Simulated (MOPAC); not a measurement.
**Excited-state calculation of AlH$_{2}$BrF (charge −1)**

- system: AlH$_{2}$BrF, charge −1
- method: PM6-D3H4X, closed shell, dispersion D3H4X, COSMO solvent dichloromethane (MOPAC 23.2.5)

The geometry comes from this level: GFN2-xTB.

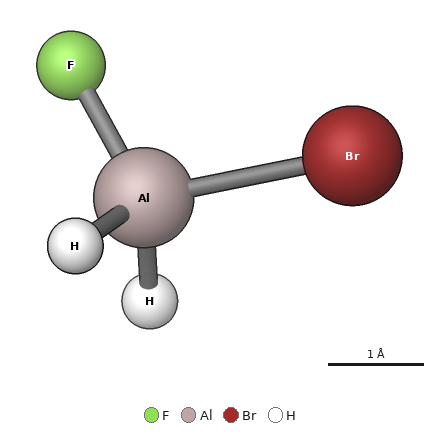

Figure 1. The structure as given in the input (ball-and-stick view, seen at a tilt). Sticks mark near contacts.

### Key numbers

```csv
quantity,value
outcome,converged
heat of formation,−181.14 kcal/mol
basis functions,24
HOMO,−9.64 eV
LUMO,2.73 eV
hardware,"1 thread of Arm Neoverse N1, 98 GiB of memory available, shared host"
peak memory,0.11 GiB
```

### Notes

Settings chosen away from the usual ones: converger; damp; itry. MOPAC's energies along a path are heats of formation.

### The input (mol.mop)
```
1SCF CISDT ITRY=100 C.I.=(4,1) PL DAMP=1.0 CHARGE=-1 MECI EPS=8.93 PM6-D3H4X THREADS=1 AUX(PRECISION=6)
AlBrFH2

F     0.000000  0    0.000000  0    0.000000  0   0   0   0
Al    1.688363  1    0.000000  0    0.000000  0   1   0   0
Br    2.316298  1  111.034240  1    0.000000  0   2   1   0
H     1.582379  1  109.840250  1  117.267030  1   2   1   3
H     1.582774  1  113.584690  1 -123.454440  1   2   4   1
```

Launch command:
```bash
mopac mol.mop
```

### Output
```
MOPAC v23.2.5
PM6-D3H4X CALCULATION RESULTS

 *  PM6-D3H4   - CORRECT DISPERSION AND HYDROGEN BOND TERMS USING THE D3H4 METHOD
 *  CISDT      - C.I. USES 1, 2 AND 3 ELECTRON EXCITATIONS
 *
 *
 *
 *                 CHARGE ON SYSTEM = -1
 *
 *
 *
 *  C.I.=(N,M) - 1 DOUBLY FILLED LEVELS USED IN A C.I. INVOLVING 4 M.O.'S
 *  EPS=8.93   - USE COSMO IMPLICIT SOLVATION MODEL
 *  1SCF       - DO 1 SCF AND THEN STOP
 *  THREADS=1  - MULTI-THREADING NOT USED
 *  ITRY=      - DO A MAXIMUM OF   100 ITERATIONS FOR SCF
 *  DAMP=      - DAMP SCF OSCILLATIONS USING DAMP=  1.00
 *  AUX        - OUTPUT AUXILIARY INFORMATION
 *  MECI       - M.E.C.I. WORKING TO BE PRINTED
 *  PL         - MONITOR CONVERGENCE IN DENSITY MATRIX
1SCF CISDT ITRY=100 C.I.=(4,1) PL DAMP=1.0 CHARGE=-1 MECI EPS=8.93 PM6-D3H4X THREADS=1 AUX(PRECISION=6)
 AlBrFH2

  ATOM    CHEMICAL      BOND LENGTH      BOND ANGLE     TWIST ANGLE
 NUMBER    SYMBOL       (ANGSTROMS)      (DEGREES)       (DEGREES)
   (I)                     NA:I           NB:NA:I       NC:NB:NA:I       NA    NB    NC
     1       F          0.00000000       0.0000000       0.0000000        0     0     0
     2      Al          1.68836300  *    0.0000000       0.0000000        1     0     0
     3      Br          2.31629800  *  111.0342400  *    0.0000000        2     1     0
     4       H          1.58237900  *  109.8402500  *  117.2670300  *     2     1     3
     5       H          1.58277400  *  113.5846900  * -123.4544400  *     2     4     1

          CARTESIAN COORDINATES

    NO.       ATOM           X           Y           Z

     1         F          0.0000      0.0000      0.0000
     2        Al          1.6884      0.0000      0.0000
     3        Br          2.5197      2.1620      0.0000
     4         H          2.2254     -0.6819      1.3231
     5         H          2.2256     -0.6785     -1.3252

           Empirical Formula: H2 F Al Br  =     5 atoms

      MOLECULAR POINT GROUP   :   Cs

      RHF CALCULATION, NO. OF DOUBLY OCCUPIED LEVELS = 10

 ITERATION   1 PLS= 0.100E+01 0.000E+00 ENERGY     2585.633760 DELTAE 2485.6337603
 ITERATION   2 PLS= 0.110E+01 0.000E+00 ENERGY       32.392877 DELTAE-2553.2408837
 ITERATION   3 PLS= 0.186E+00 0.000E+00 ENERGY      -82.938871 DELTAE -115.3317479
 ITERATION   4 PLS= 0.896E-01 0.000E+00 ENERGY     -149.005806 DELTAE  -66.0669346
 ITERATION   5 PLS= 0.323E-01 0.000E+00 ENERGY     -125.092223 DELTAE   23.9135824
 ITERATION   6 PLS= 0.274E-01 0.000E+00 ENERGY     -127.786581 DELTAE   -2.6943575
 ITERATION   7 PLS= 0.498E-01 0.000E+00 ENERGY     -142.077269 DELTAE  -14.2906877
 ITERATION   8 PLS= 0.542E-01 0.000E+00 ENERGY     -130.780013 DELTAE   11.2972561
 ITERATION   9 PLS= 0.148E-01 0.000E+00 ENERGY     -130.964147 DELTAE   -0.1841347
 ITERATION  10 PLS= 0.793E-02 0.000E+00 ENERGY     -131.226408 DELTAE   -0.2622606
 ITERATION  11 PLS= 0.407E-02 0.000E+00 ENERGY     -131.050678 DELTAE    0.1757303
 ITERATION  12 PLS= 0.101E-02 0.000E+00 ENERGY     -131.052570 DELTAE   -0.0018929
 ITERATION  13 PLS= 0.609E-03 0.000E+00 ENERGY     -131.054407 DELTAE   -0.0018369
 ITERATION  14 PLS= 0.405E-03 0.000E+00 ENERGY     -131.053082 DELTAE    0.0013249
 ITERATION  15 PLS= 0.109E-03 0.000E+00 ENERGY     -131.053103 DELTAE   -0.0000202
                           AFTER MECI, ENERGY    -131.3445063
 ITERATION   1 PLS= 0.627E-04 0.000E+00 ENERGY     -180.729081 DELTAE -280.7290809
 ITERATION   2 PLS= 0.909E-02 0.000E+00 ENERGY     -180.803517 DELTAE   -0.0744360
 ITERATION   3 PLS= 0.330E-02 0.000E+00 ENERGY     -180.814680 DELTAE   -0.0111633
 ITERATION   4 PLS= 0.146E-02 0.000E+00 ENERGY     -180.819010 DELTAE   -0.0043294
 ITERATION   5 PLS= 0.863E-04 0.000E+00 ENERGY     -180.817119 DELTAE    0.0018910
 ITERATION   6 PLS= 0.147E-04 0.000E+00 ENERGY     -180.817120 DELTAE   -0.0000018
                           AFTER MECI, ENERGY    -181.1438473

 -------------------------------------------------------------------------------
 1SCF CISDT ITRY=100 C.I.=(4,1) PL DAMP=1.0 CHARGE=-1 MECI EPS=8.93 PM6-D3H4X THREADS=1 AUX(PRECISION=6)
 AlBrFH2

     1SCF WAS SPECIFIED, SO BFGS WAS NOT USED
     SCF FIELD WAS ACHIEVED

                              PM6-D3H4X CALCULATION

          FINAL HEAT OF FORMATION =       -181.14385 KCAL/MOL =    -757.90586 KJ/MOL
          VAN DER WAALS AREA      =        107.75 SQUARE ANGSTROMS

          DIELECTRIC ENERGY       =         -2.16230 EV
          COSMO AREA              =        107.75 SQUARE ANGSTROMS
          COSMO VOLUME            =         95.22 CUBIC ANGSTROMS

          IONIZATION POTENTIAL    =          9.638886 EV          STATE:   1 SINGLET A'
          HOMO LUMO ENERGIES (EV) =         -9.639  2.725
          NO. OF FILLED LEVELS    =         10
          MOLECULAR WEIGHT        =        127.8997         POINT GROUP:  Cs

          MOLECULAR DIMENSIONS (Angstroms)

            Atom       Atom       Distance
           Br     3    F     1     3.32011
            H     4    H     5     2.64825
            F     1    H     4     1.96543

          SCF CALCULATIONS        =          2

          WALL-CLOCK TIME         =      0.020 SECONDS
          COMPUTATION TIME        =      0.021 SECONDS

  ATOM    CHEMICAL      BOND LENGTH      BOND ANGLE     TWIST ANGLE
 NUMBER    SYMBOL       (ANGSTROMS)      (DEGREES)       (DEGREES)
   (I)                     NA:I           NB:NA:I       NC:NB:NA:I       NA    NB    NC
     1       F          0.00000000       0.0000000       0.0000000        0     0     0
     2      Al          1.68836300  *    0.0000000       0.0000000        1     0     0
     3      Br          2.31629800  *  111.0342400  *    0.0000000        2     1     0
     4       H          1.58237900  *  109.8402500  *  117.2670300  *     2     1     3
     5       H          1.58277400  *  113.5846900  * -123.4544400  *     2     4     1

                             CARTESIAN COORDINATES

   1    F        0.000000000     0.000000000     0.000000000
   2   Al        1.688363000     0.000000000     0.000000000
   3   Br        2.519742098     2.161954028     0.000000000
   4    H        2.225420535    -0.681917111     1.323057655
   5    H        2.225622797    -0.678514486    -1.325195660

           Empirical Formula: H2 F Al Br  =     5 atoms

      MOLECULAR POINT GROUP   :   Cs

                  EIGENVALUES
 -37.36484 -27.40905 -15.56734 -13.89799 -13.87343 -13.05692 -11.11947 -10.89532
 -10.14070  -9.63889   2.72547   4.16855   5.80139   6.17535 109.63702 109.72329
 112.79045 112.83500 113.64349 117.96997 119.10262 119.11434 121.68782 121.72615

              NET ATOMIC CHARGES AND DIPOLE CONTRIBUTIONS

  ATOM NO.   TYPE          CHARGE      No. of ELECS.   s-Pop       p-Pop       d-Pop
    1          F          -0.502165        7.5022     1.97018     5.53199
    2         Al           0.237276        2.7627     0.96893     1.75521     0.03858
    3         Br          -0.492910        7.4929     1.98921     5.50013     0.00357
    4          H          -0.120323        1.1203     1.12032
    5          H          -0.121878        1.1219     1.12188
 DIPOLE           X         Y         Z       TOTAL
 POINT-CHG.     2.810     2.109     0.011     3.513
 HYBRID        -0.398     0.740    -0.001     0.840
 SUM            2.412     2.849     0.010     3.733

          ATOMIC ORBITAL ELECTRON POPULATIONS

     Atom    s        px        py        pz      x^2-y^2     xz        z^2       yz        xy
    1  F   1.97018   1.57322   1.97448   1.98428
    2 Al   0.96893   0.46070   0.50050   0.79401   0.01032   0.00631   0.00776   0.00687   0.00731
    3 Br   1.98921   1.91019   1.60316   1.98678   0.00138   0.00005   0.00055   0.00073   0.00086
    4  H   1.12032
    5  H   1.12188

          MULTI-ELECTRON CONFIGURATION INTERACTION CALCULATION

          COMPONENT OF SPIN  =  0.0

           NO OF CONFIGURATIONS CONSIDERED = 16

 CONFIGURATIONS CONSIDERED IN C.I.
 M.O. NUMBER :        10  11  12  13
          ENERGY

              1        1   0   0   0
          0.0000       1   0   0   0

              2        1   0   0   0
          6.7895       0   1   0   0

              3        1   0   0   0
          8.7137       0   0   1   0

              4        1   0   0   0
          9.9961       0   0   0   1

              5        0   1   0   0
          6.7895       1   0   0   0

              6        0   1   0   0
         15.7774       0   1   0   0

              7        0   1   0   0
         17.5000       0   0   1   0

              8        0   1   0   0
         17.8689       0   0   0   1

              9        0   0   1   0
          8.7137       1   0   0   0

             10        0   0   1   0
         17.5000       0   1   0   0

             11        0   0   1   0
         21.1099       0   0   1   0

             12        0   0   1   0
         20.6487       0   0   0   1

             13        0   0   0   1
          9.9961       1   0   0   0

             14        0   0   0   1
         17.8689       0   1   0   0

             15        0   0   0   1
         20.6487       0   0   1   0

             16        0   0   0   1
         22.4657       0   0   0   1

  STATE       ENERGY (EV)        Q.N.  SPIN   SYMMETRY              POLARIZATION
         ABSOLUTE     RELATIVE                                X           Y           Z

    1+   -0.014169    0.000000     1+  SINGLET     A'
    2     6.631232    6.645400     1   TRIPLET     A"
    3     6.811020    6.825188     1   SINGLET     A"        0.0000      0.0000      0.0040
    4     8.382108    8.396277     2   TRIPLET     A"
    5     8.543521    8.557690     2   SINGLET     A"        0.0000      0.0000      0.0029
    6     9.315616    9.329785     3   TRIPLET     A"
    7    10.284128   10.298296     3   SINGLET     A"        0.0000      0.0000      0.3349
    8    15.387279   15.401448     2   SINGLET     A'
    9    16.670725   16.684893     1   TRIPLET     A'
   10    16.937771   16.951940     3   SINGLET     A'
   11    17.270705   17.284874     2   TRIPLET     A'
   12    17.994053   18.008221     4   SINGLET     A'
   13    19.559970   19.574138     3   TRIPLET     A'
   14    19.987836   20.002005     5   SINGLET     A'        0.0000      0.0000      0.0000
   15    20.501808   20.515976     6   SINGLET     A'
   16    21.732877   21.747045     7   SINGLET     A'
           The "+" symbol indicates the root used.

 *                    *
 * JOB ENDED NORMALLY *
 *                    *

 TOTAL JOB TIME:             0.03 SECONDS

 == MOPAC DONE ==
```

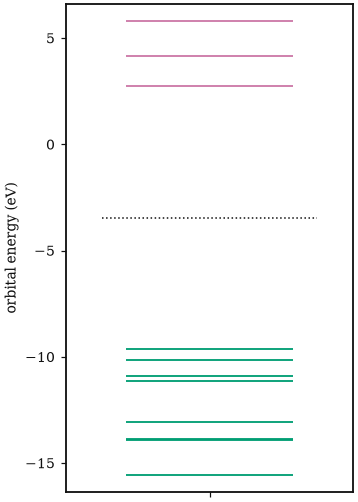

Figure 2. Orbital energies near the frontier; the dotted line parts filled from empty levels, and levels within 0.02 eV of each other stand side by side. Highest filled −9.64 eV, lowest empty 2.73 eV, 12.37 eV apart.
